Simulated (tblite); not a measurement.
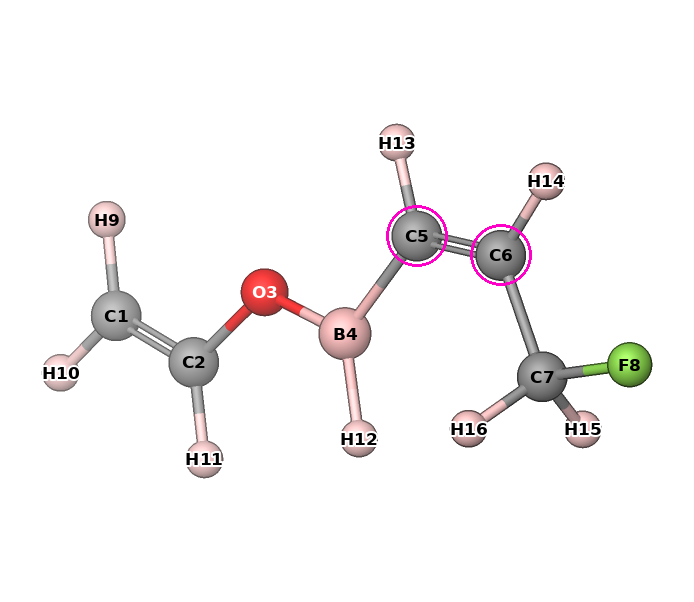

Distant atoms are faded towards the background colour. Circles mark the stereogenic atoms. The computed structure is the end point of a GFN2-xTB optimisation. A GFN2-xTB frequency run at this geometry shows a minimum.

> Give the R/S and E/Z labels.

C5=C6: Z.

Run time: the GFN2-xTB harmonic vibrations run behind this (16 atoms in its input) took 1.5 s on one thread of Intel Xeon at 2.5 GHz, with a peak memory of 0.18 GiB. The host was shared, so the time is rough.
